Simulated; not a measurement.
## Ge₂H: single-point calculation

- system: Ge₂H (slab, 3 atoms in the cell)
- method: DFT, PBE, dispersion d3bj, plane waves, PAW, PAW set soft_1, spin-polarised

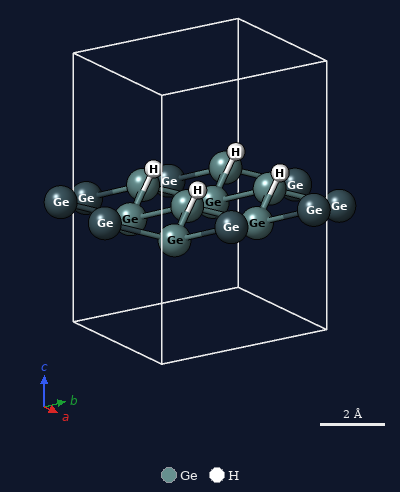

The input geometry (ball-and-stick view of the 2 × 2 repeat of the cell, with the vacuum cut short, seen slightly off an axis; neighbours outside the cell are drawn fainter).

**Input**
```yaml
crystal:
  lattice:
    - [4.0226895355, 0.0, 0.0]
    - [-2.0113447678, 3.4837513293, 0.0]
    - [0.0, 0.0, 16.1842610144]
  atoms:
    - { symbol: Ge, position: [0.3333333333, 0.6666666667, 0.289433111] }
    - { symbol: Ge, position: [0.6666666666, 0.3333333333, 0.2471537005] }
    - { symbol: H, position: [0.7777777778, 1.5555555556, 0.3428841226], spin: 1.0 }
basis:
  ecutwfc: "400 eV"
kpoints:
  mp_grid: { grid: [9, 9, 1] }
hamiltonian:
  xc: pbe
  pseudopotentials: { kind: paw, paw: { folder: soft_1 } }
  dispersion: d3bj
scf:
  occupations: { method: gaussian, width: 0.1 }
output:
  forces: true
  eigenvalues: true
magnetization:
  spin_polarized: true
efield:
  axis: 3
  dipole_correction: true
  ramp_width: 0.04
```

Command:
```bash
dft run input.yaml --threads 1 --pin off --max-ram 3072MiB --backend cpu --events-out ev --progress --plain --runs-dir out
```

**The program's output**
```
Warning: basis.ecutwfc = 400 eV is below the records' recommended 420 eV, and the density's cutoff is lower with it unless basis.ecutrho_ratio is high enough to keep the records' density cutoff: compare with a run at a higher cutoff
Engine: dft, x86_64-unknown-linux-gnu
Pseudopotentials: kind: paw
Pseudopotential: Ge, paw, valence charge 14, recommended cutoff 420 eV (normal), [file]
Pseudopotential: H, paw, valence charge 1, recommended cutoff 420 eV (normal), [file]
Functional definition: PBE
  parameter kappa = 0.804
  parameter beta = 0.06672455060314922
  exchange = pbe_x(kappa = kappa, mu = beta*pi^2/3)
  correlation = pbe_c(beta = beta)
Crystal: 3 atoms, lattice volume = 226.807 Å³
Basis set: ecut = 400 eV, 4157 PW (Γ), exchange–correlation on 54×54×216 points (8 copies of the dense FFT grid, shifted against one another)
Bands: 19, of which v1, the nominal top of the filled ones, is band 15 counted from 1 (14 counted from 0)
Symmetry: 2 space group operations
k-points: 25 of 81 (time reversal used)
Non-local potential: Ge, projectors of the file, l = 0: 2, l = 1: 2, l = 2: 3, l = 3: 1
Non-local potential: H, projectors of the file, l = 0: 2, l = 1: 1
PAW form: soft (Blöchl's): semilocal exchange-correlation on the pseudo side does not see the compensation charge
PAW one-centre angular grid: Ge, 590 points (default); XC on 64 Gauss nodes
PAW one-centre angular grid: H, 110 points (default); XC on 64 Gauss nodes
Initial density: superposition of atomic densities (neutral atoms: chi_scale 0, normalization atom)
Starting moments: Σ|m| = 1 μB on 1 of 3 sites
Initial wavefunctions: pseudopotential atomic-orbital guess
Functional: x = pbe(κ = 0.804, μ = 0.2195149727645171), c = pbe(β = 0.06672455060314922)
iter 1 solved again at ethr=2.67e-3 eV; its pass at ethr=3.10e-3 eV (dr2=7.73e-1 eV) is discarded
SCF iter   1: F=—  HF=-8603.583424 eV  |F-HF|=—  |Δ(HF+E_count)|=         —  Δρ=1.38e-2 (↑8.59e-3 ↓1.38e-2)  dr2=7.81e-1  dr2_m=1.40e-1  M=0.366 μB ∫|m|=0.469 μB  β_m=0.30  ethr=2.67e-3  p=-0.000 e·Å  D=-3.72e-6 V/Å  ΔV_dip=0.00 eV  dr2_dipole=2.13e-3  V_vac-E_F(+/−)=5.50/5.50 eV  ⟨swp⟩=1.0  Hψ=6520  notcnv=0
efield: sawtooth ramp at fractional position 0.7750 (placed from the atoms, in the widest stretch of the axis that holds none; the zero of the levels goes with the place), width 0.0400; the density the first Hamiltonian is built on has a dipole p = -0.000 e·Å; the dipole correction subtracts the counter field D = -3.72e-6 V/Å, which shifts the + side's vacuum level by +0.00 eV against the − side's; the planar-averaged density in the ramp window peaks in size at 4.3e-6 e/Å³
preconditioner: auto → LDOS  [metal: Δε(μ)=0.066 eV  Ē_g=9.211 eV  σ=0.100 eV  W_gap=0.35  n_scr=26 (ndim 8)  ℏωp=7.4 eV  f_vac=0.686  D(μ)=1.36/eV (n_scr^D=4)]
spin=Collinear: LDOS preconditioning applied to the charge; magnetization (m = ρ↑ − ρ↓) channel mixes plain (no charge-response kernel on spin).
SCF iter   2: F=—  HF=-8603.818477 eV  |F-HF|=—  |Δ(HF+E_count)|=   2.35e-1  Δρ=1.21e-2 (↑6.04e-3 ↓1.21e-2)  dr2=4.52e-1  dr2_m=1.06e-1  M=0.308 μB ∫|m|=0.383 μB  β_m=0.30  ethr=2.67e-3  p=-0.006 e·Å  D=-4.43e-3 V/Å  ΔV_dip=0.07 eV  dr2_dipole=3.45e-3  V_vac-E_F(+/−)=5.13/5.06 eV  ⟨swp⟩=2.6  Hψ=1398  notcnv=0  defer=1  κ⁻¹=1.0e0(r=1)
SCF iter   3: F=—  HF=-8603.883164 eV  |F-HF|=—  |Δ(HF+E_count)|=   6.47e-2  Δρ=8.63e-3 (↑4.47e-3 ↓8.63e-3)  dr2=7.67e-2  dr2_m=8.02e-2  M=0.200 μB ∫|m|=0.281 μB  β_m=0.30  ethr=1.56e-3  p=-0.018 e·Å  D=-1.42e-2 V/Å  ΔV_dip=0.23 eV  dr2_dipole=2.68e-4  V_vac-E_F(+/−)=4.50/4.27 eV  ⟨swp⟩=3.2  Hψ=1765  notcnv=0  defer=8  κ⁻¹=5.9e-2(r=2)
SCF iter   4: F=—  HF=-8603.961857 eV  |F-HF|=—  |Δ(HF+E_count)|=   7.87e-2  Δρ=6.65e-3 (↑3.80e-3 ↓6.65e-3)  dr2=2.75e-2  dr2_m=5.46e-2  M=0.157 μB ∫|m|=0.229 μB  β_m=0.30  ethr=2.65e-4  p=-0.019 e·Å  D=-1.51e-2 V/Å  ΔV_dip=0.24 eV  dr2_dipole=3.10e-4  V_vac-E_F(+/−)=4.30/4.06 eV  ⟨swp⟩=2.1  Hψ=1470  notcnv=0  defer=9  κ⁻¹=2.0e-2(r=3)
SCF iter   5: F=—  HF=-8604.010485 eV  |F-HF|=—  |Δ(HF+E_count)|=   4.86e-2  Δρ=4.99e-3 (↑3.46e-3 ↓4.99e-3)  dr2=8.68e-3  dr2_m=3.65e-2  M=0.127 μB ∫|m|=0.189 μB  β_m=0.30  ethr=9.47e-5  p=-0.020 e·Å  D=-1.57e-2 V/Å  ΔV_dip=0.25 eV  dr2_dipole=2.81e-4  V_vac-E_F(+/−)=4.19/3.94 eV  ⟨swp⟩=2.0  Hψ=1282  notcnv=0  defer=9  κ⁻¹=3.0e-4(r=4)
SCF iter   6: F=—  HF=-8604.040354 eV  |F-HF|=—  |Δ(HF+E_count)|=   2.99e-2  Δρ=3.65e-3 (↑3.17e-3 ↓3.65e-3)  dr2=9.44e-4  dr2_m=2.41e-2  M=0.101 μB ∫|m|=0.155 μB  β_m=0.30  ethr=2.99e-5  p=-0.022 e·Å  D=-1.72e-2 V/Å  ΔV_dip=0.28 eV  dr2_dipole=1.81e-5  V_vac-E_F(+/−)=4.17/3.90 eV  ⟨swp⟩=2.1  Hψ=1311  notcnv=0  defer=9  κ⁻¹=1.1e-5(r=5)
SCF iter   7: F=—  HF=-8604.058503 eV  |F-HF|=—  |Δ(HF+E_count)|=   1.81e-2  Δρ=2.94e-3 (↑2.51e-3 ↓2.94e-3)  dr2=7.68e-4  dr2_m=1.54e-2  M=0.086 μB ∫|m|=0.131 μB  β_m=0.30  ethr=3.25e-6  p=-0.021 e·Å  D=-1.71e-2 V/Å  ΔV_dip=0.28 eV  dr2_dipole=3.66e-5  V_vac-E_F(+/−)=4.19/3.91 eV  ⟨swp⟩=2.2  Hψ=1251  notcnv=0  defer=9  κ⁻¹=9.8e-6(r=6)
SCF iter   8: F=—  HF=-8604.069756 eV  |F-HF|=—  |Δ(HF+E_count)|=   1.13e-2  Δρ=2.30e-3 (↑2.08e-3 ↓2.30e-3)  dr2=2.08e-4  dr2_m=9.96e-3  M=0.073 μB ∫|m|=0.110 μB  β_m=0.47  ethr=2.65e-6  p=-0.022 e·Å  D=-1.77e-2 V/Å  ΔV_dip=0.29 eV  dr2_dipole=7.94e-6  V_vac-E_F(+/−)=4.20/3.91 eV  ⟨swp⟩=2.1  Hψ=1184  notcnv=0  defer=9
Mixer restart at iter 8: flushing history
spin-set hold released at iteration 8 (site moments contracting): the magnetisation degrees of freedom join the quasi-Newton model from the next iteration; the mixer history was flushed
SCF iter   9: F=—  HF=-8604.080137 eV  |F-HF|=—  |Δ(HF+E_count)|=   1.04e-2  Δρ=1.60e-3 (↑1.41e-3 ↓1.60e-3)  dr2=1.74e-4  dr2_m=4.70e-3  M=0.056 μB ∫|m|=0.084 μB  β_m=0.63  ethr=7.17e-7  p=-0.022 e·Å  D=-1.79e-2 V/Å  ΔV_dip=0.29 eV  dr2_dipole=7.89e-6  V_vac-E_F(+/−)=4.20/3.91 eV  ⟨swp⟩=3.0  Hψ=1346  notcnv=0  defer=9
density mixer auto → msr1: a metal under ldos (density of states about μ 0.86 of a free-electron gas's, 26 screened modes)
SCF iter  10: F=—  HF=-8604.089768 eV  |F-HF|=—  |Δ(HF+E_count)|=   9.63e-3  Δρ=1.53e-4 (↑1.53e-4 ↓1.31e-4)  dr2=6.91e-6  dr2_m=4.07e-5  M=0.014 μB ∫|m|=0.019 μB  β_m=0.79  ethr=6.01e-7  p=-0.024 e·Å  D=-1.88e-2 V/Å  ΔV_dip=0.30 eV  dr2_dipole=3.12e-8  V_vac-E_F(+/−)=4.21/3.91 eV  ⟨swp⟩=3.3  Hψ=1947  notcnv=0  defer=9
SCF iter  11: F=—  HF=-8604.090004 eV  |F-HF|=—  |Δ(HF+E_count)|=   2.35e-4  Δρ=6.35e-5 (↑6.35e-5 ↓6.01e-5)  dr2=3.07e-6  dr2_m=7.50e-6  M=0.008 μB ∫|m|=0.010 μB  β_m=0.90  ethr=2.38e-8  p=-0.024 e·Å  D=-1.88e-2 V/Å  ΔV_dip=0.30 eV  dr2_dipole=4.71e-10  V_vac-E_F(+/−)=4.21/3.91 eV  ⟨swp⟩=3.0  Hψ=2011  notcnv=0  defer=8
SCF iter  12: F=—  HF=-8604.090038 eV  |F-HF|=—  |Δ(HF+E_count)|=   3.45e-5  Δρ=2.55e-5 (↑2.55e-5 ↓2.37e-5)  dr2=8.65e-7  dr2_m=1.13e-6  M=0.004 μB ∫|m|=0.004 μB  β_m=0.93  ethr=1.06e-8  p=-0.024 e·Å  D=-1.88e-2 V/Å  ΔV_dip=0.30 eV  dr2_dipole=3.25e-8  V_vac-E_F(+/−)=4.21/3.91 eV  ⟨swp⟩=3.0  Hψ=1849  notcnv=0  defer=8
SCF iter  13: F=—  HF=-8604.090043 eV  |F-HF|=—  |Δ(HF+E_count)|=   5.10e-6  Δρ=1.25e-5 (↑1.21e-5 ↓1.25e-5)  dr2=1.26e-7  dr2_m=2.88e-7  M=0.002 μB ∫|m|=0.002 μB  β_m=0.97  ethr=2.98e-9  p=-0.024 e·Å  D=-1.89e-2 V/Å  ΔV_dip=0.31 eV  dr2_dipole=1.15e-9  V_vac-E_F(+/−)=4.21/3.91 eV  ⟨swp⟩=2.4  Hψ=1699  notcnv=0  defer=8
SCF iter  14: F=—  HF=-8604.090045 eV  |F-HF|=—  |Δ(HF+E_count)|=   1.39e-6  Δρ=5.20e-6 (↑4.46e-6 ↓5.20e-6)  dr2=8.37e-8  dr2_m=3.11e-8  M=0.001 μB ∫|m|=0.001 μB  β_m=0.83  ethr=3.45e-10  p=-0.024 e·Å  D=-1.89e-2 V/Å  ΔV_dip=0.31 eV  dr2_dipole=1.18e-9  V_vac-E_F(+/−)=4.22/3.91 eV  ⟨swp⟩=8.8  Hψ=4996  notcnv=0
SCF iter  15: F=—  HF=-8604.090045 eV  |F-HF|=—  |Δ(HF+E_count)|=   9.44e-8  Δρ=1.46e-6 (↑1.27e-6 ↓1.46e-6)  dr2=3.28e-9  dr2_m=3.33e-9  M=0.000 μB ∫|m|=0.000 μB  β_m=0.90  ethr=2.89e-10  p=-0.024 e·Å  D=-1.89e-2 V/Å  ΔV_dip=0.31 eV  dr2_dipole=3.78e-11  V_vac-E_F(+/−)=4.21/3.91 eV  ⟨swp⟩=6.4  Hψ=3768  notcnv=0
SCF iter  16: F=—  HF=-8604.090045 eV  |F-HF|=—  |Δ(HF+E_count)|=   2.06e-8  Δρ=3.34e-7 (↑3.00e-7 ↓3.34e-7)  dr2=5.89e-10  dr2_m=1.21e-10  M=0.000 μB ∫|m|=0.000 μB  β_m=0.85  ethr=1.13e-11  p=-0.024 e·Å  D=-1.89e-2 V/Å  ΔV_dip=0.31 eV  dr2_dipole=1.77e-12  V_vac-E_F(+/−)=4.21/3.91 eV  ⟨swp⟩=5.6  Hψ=3315  notcnv=0
SCF iter  17: F=-8604.090045 eV  HF=-8604.090045 eV  |F-HF|=1.84e-10  |Δ(HF+E_count)|=   1.13e-9  Δρ=9.34e-8 (↑8.97e-8 ↓9.34e-8)  dr2=4.01e-11  dr2_m=1.11e-11  M=0.000 μB ∫|m|=0.000 μB  ethr=2.03e-12  p=-0.024 e·Å  D=-1.89e-2 V/Å  ΔV_dip=0.31 eV  dr2_dipole=1.80e-14  V_vac-E_F(+/−)=4.21/3.91 eV  ⟨swp⟩=3.8  Hψ=2528  notcnv=0
SCF 1 converged in 17 iterations: F = -8604.090045 eV  dr2 = 4.01e-11
  greatest PAW one-centre occupation: 0.998 electrons in one spin orbital (limit 2), on the Ge atom at site 0 (counted from 0), in its partial waves of l = 2
```

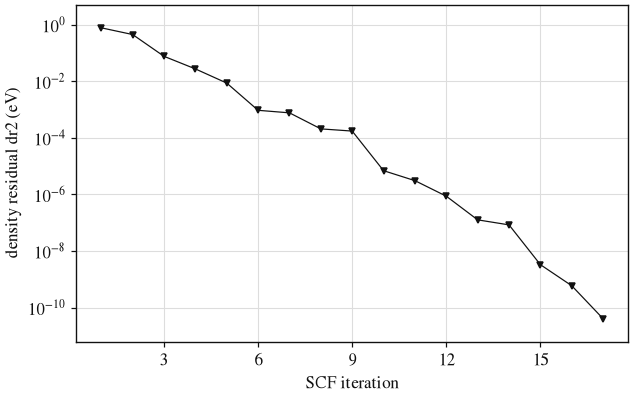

Convergence of the self-consistent field: density residual dr2 against the SCF iteration. The residual falls at every step.

```
WARN: the starting moments were not kept: the SCF closed with an absolute magnetisation of 6.1e-6 μB, where they sum to 1 μB in size (1 site). That is at most 0.1 of that sum. Measured as dr2_m measures the in/out step, that magnetisation stands 4.1e-12 eV from none, at or under the dr2_threshold of 1.0e-7 eV: it is no larger than a step whose dr2_m would equal this threshold. The system may hold no moment; this SCF shows only that its start led to no more than that. To try another start: raise the starting moments (crystal.atoms[].spin, magnetization.per_species, magnetization.initial_magnetization, or on a non-collinear deck that types none of these the spinor_matrix: blocks that start its atoms; where the total moment is fixed, keep their sum and leave initial_magnetization as it is; typed ones take the place of any that the run laid by itself, positive ones on a crystal's lanthanoids without a Hubbard term where scf.initial_density.shell_occupations: [] is typed) or, if the notice of its spin-set hold's release reads "site moments contracting" or "site moments show no strong build", lengthen the hold (scf.mixing.spin_hold: { on: { confirm: 4 } }). Each may lead to a state that holds a moment. A second SCF, from the converged charge density, with the starting moments and any scf.initial_density.shell_occupations laid on it anew, would have followed, and was not run: the deck does not ask for one (magnetization.retry_lost_moments is false, the default). To let it run, set magnetization.retry_lost_moments: true and run the deck again, where that key's refused combinations let it; where memory then withholds it, that run's warning says so.
SCF converged after 17 iterations
Magnetization: 0.0000 μB (14.5000 up, 14.5000 down)
Absolute magnetization: 0.0000 μB (∫|ρ↑−ρ↓|, with the PAW one-centre terms)
Spin contamination: 0.0000 ħ² per cell (⟨S²⟩ above its minimum at these occupations)
Per-site moments (μB) at R_I (Å): [(6.966488331109659e-7, 0.9171684090915374), (1.4975588957700594e-7, 0.7144407077755229), (7.361474050202868e-8, 0.7144407077755229)]
Free energy (F): -8604.090045 eV
Harris-Foulkes:  -8604.090045 eV  (|F-HF|=1.84e-10)
Internal energy: -8604.083834 eV  (E = F + TS)
E sigma→0 (E₀):  -8604.086940 eV
Entropy (-TS):   -0.006211 eV (-2.070 meV/atom)
Fermi energy:    -1.442048 eV
Dipole field:    D = -0.018851 V/Å  (p = -0.023629 e·Å, saw-weighted, corrected)
Work function:   Φ+ = 4.2149 eV   Φ− = 3.9098 eV
Levels:          The Fermi level and band energies are counted from a zero that moves with the ramp; work functions are not
--- Per-component energies (eV) ---
  E_band       = -588.051568
  E_kinetic    = 197.366297
  E_local      = -15372.863804  (includes V_loc(G=0)·N_el)
  E_nonlocal   = 432.411871
  E_hartree    = 7435.472002
  E_xc         = -151.610518
  E_vxc        = -140.576423  (∫ρ·V_xc dr)
  E_paw        = -4022.415405  (= ΣΔE_a)
  E_vpaw       = -575.119030  (= ΣTr[D̂ρ^β])
  E_aug_tail   = -0.001046  (compensation charges beyond the density's cutoff)
  E_efield     = 0.000223  (sawtooth field / dipole correction)
  E_vefield    = -0.213260  (∫n·V_field dr)
  E_ewald      = 2877.892556
  E_disp       = -0.336010  (pairwise vdW)
  E_smearing   = -0.006211  (= −TS)
  E_closure    = -0.000000  (closes the sum)
  Σ components = -8604.090045   (vs F -8604.090045, Δ=0.00e0)
--- Forces (eV/Å), atoms counted from 1 ---
  atom   1  Ge    -0.00000000     0.06419518     0.59128062
  atom   2  Ge    -0.00000000     0.10158229    -0.59273680
  atom   3  H      0.00000000    -0.16578296     0.00145680
  max |Σ_I F_I| component: 5.49e-6 eV/Å
--- Band table (eV; the first three rows and the last of 50) ---
  k-point 0 ↑: bands = ["-26.4246", "-26.4205", "-26.3576", "-26.3496", "-26.3145", "-26.2340", "-26.1740", "-26.1559", "-26.1457", "-26.1231", "-13.8042", "-6.4295", "-3.7291", "-2.6516", "-2.1924", "0.1552", "1.1418", "1.8436", "2.4036"]
  k-point 1 ↑: bands = ["-26.4304", "-26.4231", "-26.3495", "-26.3493", "-26.3123", "-26.2349", "-26.1858", "-26.1625", "-26.1345", "-26.1156", "-13.6755", "-6.4281", "-4.6263", "-2.9090", "-1.8664", "0.2667", "1.5425", "2.3247", "2.4738"]
  k-point 2 ↑: bands = ["-26.4409", "-26.4261", "-26.3514", "-26.3338", "-26.3130", "-26.2331", "-26.2031", "-26.1680", "-26.1183", "-26.1062", "-13.2996", "-6.9498", "-5.4036", "-3.4226", "-1.9185", "0.2322", "1.7952", "2.9796", "3.2583"]
  k-point 24 ↓: bands = ["-26.4680", "-26.4198", "-26.3773", "-26.2996", "-26.2861", "-26.2438", "-26.1888", "-26.1753", "-26.1530", "-26.0739", "-12.2099", "-9.0955", "-5.7581", "-4.2883", "-1.2878", "1.4450", "2.1116", "2.6377", "3.2657"]
```

**Key numbers**

```json
{"quantity": "outcome", "value": "converged"}
{"quantity": "electrons treated", "value": "29"}
{"quantity": "free energy", "value": "−8604.0900 eV"}
{"quantity": "Fermi energy", "value": "−1.442 eV"}
{"quantity": "gap on the k-point mesh", "value": "none (metallic)"}
{"quantity": "net moment of the cell", "value": "0.00 μB"}
{"quantity": "integrated absolute moment", "value": "0.00 μB"}
{"quantity": "largest force (length of the vector)", "value": "0.601 eV/Å"}
{"quantity": "hardware", "value": "1 thread of Intel Xeon (Granite Rapids), 32 GiB of memory available, shared host"}
{"quantity": "wall time", "value": "22 s"}
{"quantity": "peak memory", "value": "0.52 GiB"}
```

**Notes**

Settings chosen away from the usual ones: basis.ecutwfc set to 400 eV (from 420). These settings are looser than, or depart from, a standard set-up, so the numbers are not reference values for this system. Warnings of the run: the cutoff is below the recommended one; some starting moments were not kept.
